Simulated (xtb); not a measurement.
## Run report: CH5BOSSi, geometry relaxation (part 2 of 2)

CH5BOSSi; GFN2-xTB (xtb 6.7.1). The starting geometry was optimised with GFN2-xTB.

Geometry of the input (Å):
```
B  -0.9896  1.1346  0.5949
C  -1.6278  -0.1605  0.2020
O  -2.1427  -1.1356  -0.1371
S  0.2772  -0.2736  1.2085
Si 1.4735  -0.6982  -0.5350
H  -1.4640  1.6664  1.5259
H  -0.5557  1.7840  -0.2825
H  0.6416  -1.4216  -1.4914
H  1.9268  0.5704  -1.0881
H  2.5437  -1.5172  0.0057
```

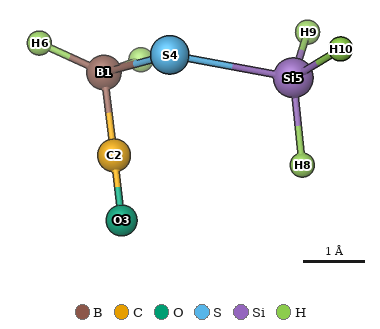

The starting structure (ball-and-stick view, seen at a tilt; atoms are numbered from 1 in the order of the input).

Log, continued
```
 ---------------------------
B1-C2=1.4963         B1-S4=1.9910         B1-H6=1.1724         B1-H7=1.1747         C2-B1=1.4963         C2-O3=1.1536
C2-S4=2.1575         O3-C2=1.1536         S4-B1=1.9910         S4-C2=2.1575         S4-Si5=2.1567        Si5-S4=2.1567
Si5-H8=1.4595        Si5-H9=1.4563        Si5-H10=1.4521       H6-B1=1.1724         H7-B1=1.1747         H8-Si5=1.4595
H9-Si5=1.4563        H10-Si5=1.4521
 B  H  Rav=1.1736 sigma=0.0011  Rmin=1.1724  Rmax=1.1747     2
 C  B  Rav=1.4963 sigma=0.0000  Rmin=1.4963  Rmax=1.4963     1
 O  C  Rav=1.1536 sigma=0.0000  Rmin=1.1536  Rmax=1.1536     1
 Si H  Rav=1.4560 sigma=0.0030  Rmin=1.4521  Rmax=1.4595     3
 S  B  Rav=1.9910 sigma=0.0000  Rmin=1.9910  Rmax=1.9910     1
 S  C  Rav=2.1575 sigma=0.0000  Rmin=2.1575  Rmax=2.1575     1
 S  Si Rav=2.1567 sigma=0.0000  Rmin=2.1567  Rmax=2.1567     1

 selected bond angles (degree)
 --------------------
S4-B1-C2= 74.94                H6-B1-C2=115.38                H6-B1-S4=109.48                H7-B1-C2=116.10
H7-B1-S4=112.71                H7-B1-H6=119.46                O3-C2-B1=177.58                S4-C2-B1= 63.02
S4-C2-O3=119.13                C2-S4-B1= 42.04                Si5-S4-B1=104.07               Si5-S4-C2= 97.06
H8-Si5-S4=108.13               H9-Si5-S4=107.95               H9-Si5-H8=111.12               H10-Si5-S4=102.64
H10-Si5-H8=112.62              H10-Si5-H9=113.79

 selected dihedral angles (degree)
 ---------------------------------
O3-C2-B1-S4=206.88            O3-C2-B1-H6=102.13            O3-C2-B1-H7=315.15            S4-C2-B1-H6=255.25
S4-C2-B1-H7=108.27            C2-S4-B1-H6=112.06            C2-S4-B1-H7=247.59            Si5-S4-B1-C2= 84.92
Si5-S4-B1-H6=196.98           Si5-S4-B1-H7=332.51           B1-S4-C2-O3=178.75            Si5-S4-C2-B1=256.80
Si5-S4-C2-O3= 75.55           H8-Si5-S4-B1=288.32           H8-Si5-S4-C2=330.55           H9-Si5-S4-B1= 48.62
H9-Si5-S4-C2= 90.85           H10-Si5-S4-B1=169.10          H10-Si5-S4-C2=211.33
           -------------------------------------------------
          |                Final Singlepoint                |
           -------------------------------------------------

          ...................................................
          :                      SETUP                      :
          :.................................................:
          :  # basis functions                  37          :
          :  # atomic orbitals                  35          :
          :  # shells                           17          :
          :  # electrons                        28          :
          :  max. iterations                   250          :
          :  Hamiltonian                  GFN2-xTB          :
          :  restarted?                      false          :
          :  GBSA solvation                  false          :
          :  PC potential                    false          :
          :  electronic temp.          300.0000000     K    :
          :  accuracy                    1.0000000          :
          :  -> integral cutoff          0.2500000E+02      :
          :  -> integral neglect         0.1000000E-07      :
          :  -> SCF convergence          0.1000000E-05 Eh   :
          :  -> wf. convergence          0.1000000E-03 e    :
          :  Broyden damping             0.4000000          :
          :  net charge                          0          :
          :  unpaired electrons                  0          :
          ...................................................

 iter      E             dE          RMSdq      gap      omega  full diag
   1    -15.1227712 -0.151228E+02  0.260E-05    2.87       0.0  T
   2    -15.1227712 -0.463629E-12  0.137E-05    2.87    2302.6  T
   3    -15.1227712 -0.213163E-13  0.128E-05    2.87    2465.9  T

   *** convergence criteria satisfied after 3 iterations ***

         #    Occupation            Energy/Eh            Energy/eV
      -------------------------------------------------------------
         1        2.0000           -0.7728322             -21.0298
       ...           ...                  ...                  ...
         8        2.0000           -0.4725166             -12.8578
         9        2.0000           -0.4602234             -12.5233
        10        2.0000           -0.4583997             -12.4737
        11        2.0000           -0.4489413             -12.2163
        12        2.0000           -0.4217710             -11.4770
        13        2.0000           -0.4083457             -11.1117
        14        2.0000           -0.3855248             -10.4907 (HOMO)
        15                         -0.2798973              -7.6164 (LUMO)
        16                         -0.2410376              -6.5590
        17                         -0.2171964              -5.9102
        18                         -0.2051058              -5.5812
        19                         -0.1993110              -5.4235
       ...                                ...                  ...
        35                          0.9716841              26.4409
      -------------------------------------------------------------
                  HL-Gap            0.1056274 Eh            2.8743 eV
             Fermi-level           -0.3327110 Eh           -9.0535 eV

 SCC (total)                   0 d,  0 h,  0 min,  0.003 sec
 SCC setup                      ...        0 min,  0.000 sec (  1.344%)
 Dispersion                     ...        0 min,  0.000 sec (  0.645%)
 classical contributions        ...        0 min,  0.000 sec (  0.302%)
 integral evaluation            ...        0 min,  0.001 sec ( 23.309%)
 iterations                     ...        0 min,  0.001 sec ( 29.013%)
 molecular gradient             ...        0 min,  0.001 sec ( 43.713%)
 printout                       ...        0 min,  0.000 sec (  1.419%)

         :::::::::::::::::::::::::::::::::::::::::::::::::::::
         ::                     SUMMARY                     ::
         :::::::::::::::::::::::::::::::::::::::::::::::::::::
         :: total energy             -14.982247427361 Eh    ::
         :: gradient norm              0.000947653326 Eh/a0 ::
         :: HOMO-LUMO gap              2.874268447092 eV    ::
         ::.................................................::
         :: SCC energy               -15.122764538588 Eh    ::
         :: -> isotropic ES            0.053883409224 Eh    ::
         :: -> anisotropic ES          0.003059766154 Eh    ::
         :: -> anisotropic XC          0.003460235341 Eh    ::
         :: -> dispersion             -0.007383837760 Eh    ::
         :: repulsion energy           0.140517111227 Eh    ::
         :: add. restraining           0.000000000000 Eh    ::
         :: total charge               0.000000000000 e     ::
         :::::::::::::::::::::::::::::::::::::::::::::::::::::

           -------------------------------------------------
          |                Property Printout                |
           -------------------------------------------------

    * Orbital Energies and Occupations

         #    Occupation            Energy/Eh            Energy/eV
      -------------------------------------------------------------
         1        2.0000           -0.7728322             -21.0298
         2        2.0000           -0.7571794             -20.6039
         3        2.0000           -0.6861803             -18.6719
         4        2.0000           -0.6379243             -17.3588
         5        2.0000           -0.5943432             -16.1729
         6        2.0000           -0.5928333             -16.1318
         7        2.0000           -0.5497251             -14.9588
         8        2.0000           -0.4725166             -12.8578
         9        2.0000           -0.4602234             -12.5233
        10        2.0000           -0.4583997             -12.4737
        11        2.0000           -0.4489413             -12.2163
        12        2.0000           -0.4217710             -11.4770
        13        2.0000           -0.4083457             -11.1117
        14        2.0000           -0.3855248             -10.4907 (HOMO)
        15                         -0.2798973              -7.6164 (LUMO)
        16                         -0.2410376              -6.5590
        17                         -0.2171964              -5.9102
        18                         -0.2051058              -5.5812
        19                         -0.1993110              -5.4235
        20                         -0.1468246              -3.9953
        21                         -0.0922399              -2.5100
        22                         -0.0782077              -2.1281
        23                         -0.0509397              -1.3861
        24                          0.0284225               0.7734
        25                          0.0388921               1.0583
       ...                                ...                  ...
        35                          0.9716841              26.4409
      -------------------------------------------------------------
                  HL-Gap            0.1056274 Eh            2.8743 eV
             Fermi-level           -0.3327110 Eh           -9.0535 eV

     #   Z          covCN         q      C6AA      α(0)
     1   5 B        3.649     0.164    19.574     7.200
     2   6 C        2.560     0.199    23.806     7.976
     3   8 O        0.856    -0.191    17.926     5.676
     4  16 S        2.542    -0.342   155.976    21.020
     5  14 Si       3.635     0.487    97.985    18.987
     6   1 H        0.938    -0.044     3.947     3.106
     7   1 H        0.937    -0.068     4.571     3.343
     8   1 H        0.919    -0.074     4.722     3.399
     9   1 H        0.920    -0.066     4.501     3.318
    10   1 H        0.921    -0.066     4.496     3.316

 Mol. C6AA /au·bohr⁶  :       2135.701931
 Mol. C8AA /au·bohr⁸  :      78084.625634
 Mol. α(0) /au        :         77.340538

Wiberg/Mayer (AO) data.
largest (>0.10) Wiberg bond orders for each atom

 ---------------------------------------------------------------------------
     #   Z sym  total        # sym  WBO       # sym  WBO       # sym  WBO
 ---------------------------------------------------------------------------
     1   5 B    3.521 --     2 C    0.990     7 H    0.919     6 H    0.914
                             4 S    0.608
     2   6 C    3.709 --     3 O    2.146     1 B    0.990     4 S    0.485
     3   8 O    2.439 --     2 C    2.146     4 S    0.154
     4  16 S    2.256 --     5 Si   0.900     1 B    0.608     2 C    0.485
                             3 O    0.154
     5  14 Si   3.640 --     4 S    0.900    10 H    0.897     8 H    0.894
                             9 H    0.893
     6   1 H    0.998 --     1 B    0.914
     7   1 H    0.995 --     1 B    0.919
     8   1 H    0.995 --     5 Si   0.894
     9   1 H    0.996 --     5 Si   0.893
    10   1 H    0.996 --     5 Si   0.897
 ---------------------------------------------------------------------------

Topologies differ in total number of bonds
Writing topology from bond orders to xtbtopo.mol

molecular dipole:
                 x           y           z       tot (Debye)
 q only:        0.581       0.181      -0.711
   full:        0.444       0.059      -0.843       2.428
molecular quadrupole (traceless):
                xx          xy          yy          xz          yz          zz
 q only:        2.110      -3.476      -0.610      -2.258       0.948      -1.500
  q+dip:        1.459      -1.089       0.311      -2.076       0.672      -1.770
   full:        2.829      -2.845      -1.386      -2.758       0.546      -1.443

           -------------------------------------------------
          |                Geometry Summary                 |
           -------------------------------------------------

      molecular mass/u    :      104.0111587
   center of mass at/Å    :       -0.1071209      -0.3376603       0.2792700
  moments of inertia/u·Å² :        0.1027135E+03   0.2260613E+03   0.2677920E+03
rotational constants/cm⁻¹ :        0.1641229E+00   0.7457107E-01   0.6295046E-01

 * 8 selected distances

     #   Z          #   Z                                           value/Å
     1   5 B        2   6 C                                       1.4962653
     2   6 C        3   8 O                                       1.1536344 (min)
     4  16 S        5  14 Si                                      2.1566826 (max)
     1   5 B        6   1 H                                       1.1724475
     1   5 B        7   1 H                                       1.1746872
     5  14 Si       8   1 H                                       1.4594778
     5  14 Si       9   1 H                                       1.4563258
     5  14 Si      10   1 H                                       1.4520567

 * 5 distinct bonds (by element types)

   Z      Z             #   av. dist./Å        max./Å        min./Å
   1 H    5 B           2     1.1735674     1.1746872     1.1724475
   5 B    6 C           1     1.4962653     1.4962653     1.4962653
   6 C    8 O           1     1.1536344     1.1536344     1.1536344
   1 H   14 Si          3     1.4559535     1.4594778     1.4520567
  14 Si  16 S           1     2.1566826     2.1566826     2.1566826

optimized geometry written to: xtbopt.coord

           -------------------------------------------------
          | TOTAL ENERGY              -14.982247427361 Eh   |
          | GRADIENT NORM               0.000947653326 Eh/α |
          | HOMO-LUMO GAP               2.874268447092 eV   |
           -------------------------------------------------

------------------------------------------------------------------------
------------------------------------------------------------------------
 total:
 *  cpu-time:     0 d,  0 h,  0 min,  0.017 sec
 * ratio c/w:     1.000 speedup
 SCF:
 *  cpu-time:     0 d,  0 h,  0 min,  0.005 sec
 * ratio c/w:     1.000 speedup
 ANC optimizer:
 *  cpu-time:     0 d,  0 h,  0 min,  0.006 sec
 * ratio c/w:     1.000 speedup
```

Standard error
```
normal termination of xtb
```

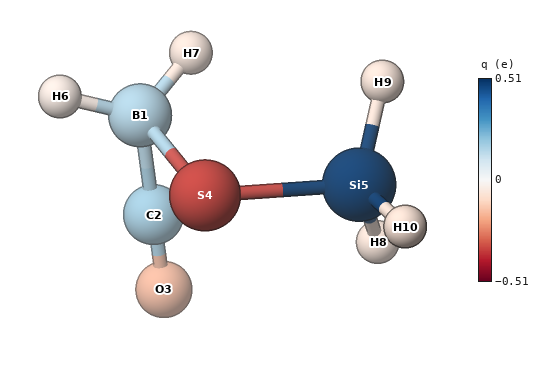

Mulliken charges, as the colour of each atom (ball-and-stick view, seen at a tilt; atoms are numbered from 1 in the order of the input). By element: B +0.16, C +0.20, O −0.19, S −0.34, Si +0.49 and H −0.07 to −0.04 e.

Results in brief

- outcome: converged
- electrons treated: 28
- total energy: −14.982247 hartree
- dispersion energy: −0.007384 hartree
- basis functions: 37
- HOMO: −10.49 eV
- LUMO: −7.62 eV
- dipole moment: 2.43 D
- peak memory: 0.074 GiB
